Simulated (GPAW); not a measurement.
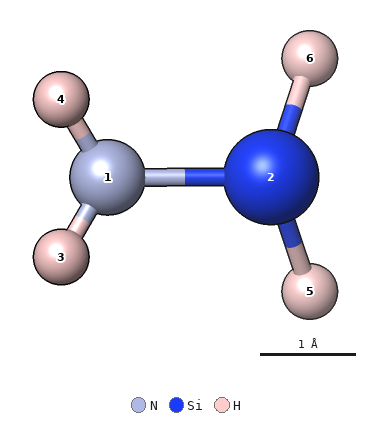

The input geometry (ball-and-stick view, seen at a tilt; atoms are numbered from 1 in the order of the input). Bond lengths as drawn: H–N 1.01 Å, H–Si 1.49 Å and N–Si 1.72 Å.

# Run report: SiNH₄, property calculation

- system: SiNH₄, multiplicity 2
- method: PBE/real-space grid, UKS, scalar-relativistic datasets (GPAW 26.7.0)

The geometry comes from this level: PBE0-D4/def2-TZVP.

### What the program printed
```
__  _  _
 | _ |_)|_||  |
 |__||  | ||/\| - 26.7.0

units:  Angstrom and eV
cores:  1
OpenMP: False

Versions:
  Python: 3.12.14
  ASE:    3.29.0
  Numpy:  2.5.5
  Scipy:  1.18.1
  Libxc:  7.0.0

        _gpaw.cpython-312-aarch64-linux-gnu.so

Input parameters:
  mode=FD(),
  h=0.18,
  maxiter=150,
  occupations=Occupations(name='fermi-dirac', width=0.0, fixmagmom=True),
  symmetry=Symmetry(point_group=False, time_reversal=False),
  xc=XC(name='PBE')

Diagonalizing LCAO Hamiltonian
Converting LCAO to fd mode
        .-------------------------.
       /|                         |
      / |                         |
     /  |                         |
    /   |                         |
   /    |                         |
  /     |                         |
 *      |                         |
 |      |                         |
 |      |       H                 |
 |      |       H  Si             |
 |      |        N  H             |
 |      |         H               |
 |      |                         |
 |      .-------------------------.
 |     /                         /
 |    /                         /
 |   /                         /
 |  /                         /
 | /                         /
 |/                         /
 *-------------------------*

Atoms  # Å, Bohr magnetons
|   | symbol |        x |        y |        z |    initial magnetic moments |
|---|--------|----------|----------|----------|-----------------------------|
| 0 |      N | 5.359300 | 5.112400 | 5.725000 | ( 0.0000,  0.0000,  0.5000) |
| 1 |     Si | 5.729000 | 6.791200 | 5.865700 | ( 0.0000,  0.0000,  0.5000) |
| 2 |      H | 5.986600 | 4.500000 | 5.227700 | ( 0.0000,  0.0000,  0.0000) |
| 3 |      H | 4.918000 | 4.629400 | 6.491700 | ( 0.0000,  0.0000,  0.0000) |
| 4 |      H | 6.079000 | 7.283700 | 4.500000 | ( 0.0000,  0.0000,  0.0000) |
| 5 |      H | 4.500000 | 7.474800 | 6.368400 | ( 0.0000,  0.0000,  0.0000) |

Unit cell  # Å
| periodic |         x |         y |         z |   lengths |    angles |
|----------|-----------|-----------|-----------|-----------|-----------|
|       no | 10.579000 |  0.000000 |  0.000000 | 10.579000 | 90.000000 |
|       no |  0.000000 | 11.974800 |  0.000000 | 11.974800 | 90.000000 |
|       no |  0.000000 |  0.000000 | 10.991700 | 10.991700 | 90.000000 |

Number of symmetries: 1
Symmetry operations  # r_c * U_cc + t_c -> r_c
|   | kind |            matrix            |
|---|------|------------------------------|
| 0 |  E   |  1, 0, 0,  0, 1, 0,  0, 0, 1 |

BZ-sampling:
  Number of BZ points: 1
  Number of IBZ points: 1

  Monkhorst-Pack size: [1, 1, 1]
  Monkhorst-Pack shift: [0, 0, 0]

K-points  # in reciprocal-cell coordinates
|   |                                coordinates |     weight |
|---|--------------------------------------------|------------|
| 0 | (  0.00000000,   0.00000000,   0.00000000) | 1.00000000 |

Uniform wave function grid shape: (np.int64(59), np.int64(67), np.int64(59))
Spin-components: 2 (collinear spins)
Bands:           12
Projectors:      22
Spin-degeneracy: 1
Datatype:        float64

  Storage: CPU
  Wave functions: 44_779_584 bytes (44_779_584 per core)

Parallelization:
  kpt:    1
  domain: 1
  band:   1

Density:
  Valence electrons: 13.0
  Components: 2
  Grid points: [60 68 60]
  Charge: 0.0  # |e|

Potential:
  Grid points: [60 68 60]

species:
  N:
    name:    Nitrogen
    Z:       7.0
    valence: 5
    core:    2
    charge:  0.0  # [|e|]
    file:    N.PBE.gz
    compensation charges:
      type: gauss
      rc: 0.18  # [Å]
      lmax: 2
    cutoffs:
      filter: 1.11  # [Å]
      core: 0.96  # [Å]
    projectors
    | kind |    occ | energy [eV] | rcut [Å] |
    |------|--------|-------------|----------|
    |   2s |  2.000 |     -18.583 |    0.603 |
    |   2p |  3.000 |      -7.089 |    0.529 |
    |    s |        |       8.629 |    0.603 |
    |    p |        |      20.123 |    0.529 |
    |    d |        |       0.000 |    0.577 |

    Using partial waves for N as LCAO basis

  Si:
    name:    Silicon
    Z:       14.0
    valence: 4
    core:    10
    charge:  0.0  # [|e|]
    file:    Si.PBE.gz
    compensation charges:
      type: gauss
      rc: 0.33  # [Å]
      lmax: 2
    cutoffs:
      filter: 1.86  # [Å]
      core: 2.06  # [Å]
    projectors
    | kind |    occ | energy [eV] | rcut [Å] |
    |------|--------|-------------|----------|
    |   3s |  2.000 |     -10.812 |    1.058 |
    |   3p |  2.000 |      -4.081 |    1.058 |
    |    s |        |      16.399 |    1.058 |
    |    p |        |      23.130 |    1.058 |
    |    d |        |       0.000 |    1.058 |

    Using partial waves for Si as LCAO basis

  H:
    name:    Hydrogen
    Z:       1.0
    valence: 1
    core:    0
    charge:  0.0  # [|e|]
    file:    H.PBE.gz
    compensation charges:
      type: gauss
      rc: 0.15  # [Å]
      lmax: 2
    cutoffs:
      filter: 0.85  # [Å]
      core: 0.53  # [Å]
    projectors
    | kind |    occ | energy [eV] | rcut [Å] |
    |------|--------|-------------|----------|
    |   1s |  1.000 |      -6.494 |    0.476 |
    |    s |        |      20.717 |    0.476 |
    |    p |        |       0.000 |    0.476 |

    Using partial waves for H as LCAO basis

Reference energy: -9418.026403  # eV

eigensolver:
  PPCG
  Converge bands: occupied
  niter=2

density mixing:
  MSR1-Mixer
  Pratt-step length: 0.05
  Maximum mixing coefficient: 0.75
  Old densities: 10
  SVD Regularization: 0.005
  Good broyden scale: 1.0
  Trust region scale: 1.0
  Backstep threshold: 4.0
  History deletion threshold: 6.0
  Fourier metric: weight=20.0, sigma=0.015

occupation numbers:
  Fixed magnetic moment: 1.000
  # Zero width

FastPoissonSolver using
    Stencil: 6*3+1=19 point O(h^6) finite-difference Laplacian
    FFT axes: []
    FST axes: [np.int64(0), np.int64(2), np.int64(1)]

xc functional:
  name: PBE with 2 nearest neighbor stencil
interpolation: tri-quintic # 5. degree polynomial

Initialization done in: 2.239 s

convergence criteria:
- Maximum [total energy] change in last 3 cyles: 0.0005 eV / valence electron
- Maximum integral of absolute [dens]ity change: 0.0001 electrons / valence electron
- Maximum integral of absolute [eigenst]ate change: 4e-08 eV^2 / valence electron
maximum number of iterations: 150

SCF iterations
|iter     |     time |      energy | eigst |  dens |  magmom |
|---------|----------|-------------|-------|-------|---------|
|iter:   1| 00:00:03 |  -29.637862 | +1.22 |       |  +0.9952|
|iter:   2| 00:00:05 |  -29.018967 | +0.07 | -0.43 |  +0.9954|
|iter:   3| 00:00:08 |  -26.843132 | +0.56 | -0.47 |  +0.9982|
|iter:   4| 00:00:10 |  -26.853947 | -0.07 | -1.02 |  +0.9992|
|iter:   5| 00:00:12 |  -26.855830 | -1.00 | -1.31 |  +0.9998|
|iter:   6| 00:00:14 |  -26.858759c| -1.75 | -1.89 |  +0.9999|
|iter:   7| 00:00:16 |  -26.859462c| -2.53 | -2.26 |  +1.0000|
|iter:   8| 00:00:18 |  -26.859535c| -3.24 | -2.83 |  +1.0000|
|iter:   9| 00:00:20 |  -26.859558c| -3.73 | -3.13 |  +1.0000|
|iter:  10| 00:00:22 |  -26.859562c| -4.40 | -3.66 |  +1.0000|
|iter:  11| 00:00:24 |  -26.859563c| -4.89 | -4.08c|  +1.0000|
|iter:  12| 00:00:27 |  -26.859563c| -5.43 | -4.37c|  +1.0000|
|iter:  13| 00:00:29 |  -26.859563c| -6.07 | -4.58c|  +1.0000|
|iter:  14| 00:00:31 |  -26.859563c| -6.60 | -4.85c|  +1.0000|
|iter:  15| 00:00:33 |  -26.859563c| -7.18 | -5.38c|  +1.0000|
|iter:  16| 00:00:35 |  -26.859563c| -7.70c| -5.27c|  +1.0000|

Converged in 16 steps
SCF loop duration: 32.326 s (2.020 s/step)
Energy contributions relative to reference atoms: (reference = -9418.026403)

Energy contributions:
  Kinetic:          30.236950
  Coulomb:         -32.231571
  Zero:              0.373653
  External:          0.000000
  Xc:              -25.238595
  Entropy:           0.000000
  Spinorbit:         0.000000
  ----------------------------
  Free energy:     -26.859563
  Extrapolated:    -26.859563

dipole moment: (0.022808, -0.339825, 0.053662)  # |e|*Ang

Total magnetic moment: (0.000000, 0.000000, 1.000000)

Local magnetic moments
|        x |        y |         z |
|----------|----------|-----------|
| 0.000000 | 0.000000 |  0.064809 |  # N    0
| 0.000000 | 0.000000 |  0.238698 |  # Si   1
| 0.000000 | 0.000000 | -0.000761 |  # H    2
| 0.000000 | 0.000000 | -0.000766 |  # H    3
| 0.000000 | 0.000000 |  0.015319 |  # H    4
| 0.000000 | 0.000000 |  0.015321 |  # H    5

Fermi levels: -1.833, -3.467
Eigenvalues  # (at kpt = [0.000, 0.000, 0.000])
| band index |      eig [eV] | occ [0-1] |      eig [eV] | occ [0-1] |
|------------|---------------|-----------|---------------|-----------|
|          0 |       -21.478 |     1.000 |       -21.302 |     1.000 |
|          1 |       -13.160 |     1.000 |       -12.887 |     1.000 |
|          2 |       -12.458 |     1.000 |       -12.402 |     1.000 |
|          3 |        -9.659 |     1.000 |        -9.449 |     1.000 |
|          4 |        -8.261 |     1.000 |        -8.056 |     1.000 |
|          5 |        -7.449 |     1.000 |        -6.953 |     1.000 |
|          6 |        -4.231 |     1.000 |        -2.703 |     0.000 |
|          7 |        -0.964 |     0.000 |        -0.799 |     0.000 |
|          8 |         0.149 |     0.000 |         0.396 |     0.000 |
|          9 |         0.433 |     0.000 |         0.619 |     0.000 |
|         10 |         0.531 |     0.000 |         0.719 |     0.000 |
|         11 |         0.583 |     0.000 |         0.954 |     0.000 |

Gap: 1.739 eV
Transition (v -> c):
  (s=1, k=0, n=6, [0.00, 0.00, 0.00]) -> (s=0, k=0, n=7, [0.00, 0.00, 0.00])
No difference between direct/indirect transitions
vacuum-level: 0.000  # V
Energy = -26.85956 eV

Forces  # eV/Ang
|        x |        y |        z |
|----------|----------|----------|
| -0.17240 | -0.09267 | -0.20831 |  # N    0
|  0.25619 |  0.36147 |  0.18180 |  # Si   1
|  0.21350 | -0.24050 | -0.16904 |  # H    2
| -0.16029 | -0.19824 |  0.26072 |  # H    3
|  0.02675 |  0.04208 | -0.17282 |  # H    4
| -0.16442 |  0.07259 |  0.04755 |  # H    5

Force computation time: 0.079  # s
Forces (eV/Ang)
N    -0.1724   -0.0927   -0.2083
Si    0.2562    0.3615    0.1818
H     0.2135   -0.2405   -0.1690
H    -0.1603   -0.1982    0.2607
H     0.0268    0.0421   -0.1728
H    -0.1644    0.0726    0.0476
Dipole = 1.656 D
Moments: [ 0.065  0.239 -0.001 -0.001  0.015  0.015]
```

This output came from the following input.

### The input (calc.py)
```python
import numpy as np
from ase.io import read
from ase.units import Debye
from gpaw import GPAW

atoms = read('H4NSi.xyz')
atoms.center(vacuum=4.5)
atoms.set_initial_magnetic_moments([0.5, 0.5, 0.0, 0.0, 0.0, 0.0])

gpaw_calc = GPAW(mode='fd',
                 xc='PBE',
                 maxiter=150,
                 symmetry='off',
                 h=0.18,
                 occupations={'name': 'fermi-dirac', 'width': 0.0, 'fixmagmom': True},
                 txt='-')
atoms.calc = gpaw_calc

energy = atoms.get_potential_energy()
print(f'Energy = {energy:.5f} eV')
forces = atoms.get_forces()
print('Forces (eV/Ang)')
for symbol, f in zip(atoms.symbols, forces):
    print(f'{symbol:2} {f[0]:9.4f} {f[1]:9.4f} {f[2]:9.4f}')
dipole = atoms.get_dipole_moment() / Debye
print(f'Dipole = {np.linalg.norm(dipole):.3f} D')
print('Moments:', atoms.get_magnetic_moments().round(3))
```

### File H4NSi.xyz
```
6

N     -0.062300    -0.863500     0.020900
Si     0.307400     0.815300     0.161600
H      0.565000    -1.475900    -0.476400
H     -0.503600    -1.346500     0.787600
H      0.657400     1.307800    -1.204100
H     -0.921600     1.498900     0.664300
```

Launched with:
```bash
OMP_NUM_THREADS=1 python calc.py
```

### Key numbers

```tsv
quantity	value
outcome	converged
energy relative to the program's reference atoms	−26.8596 eV
largest force	0.479 eV/Å
dipole moment	1.66 D
hardware	1 thread of Arm Neoverse V1, 24 GiB of memory available, shared host
wall time	36 s
peak memory	0.83 GiB
```
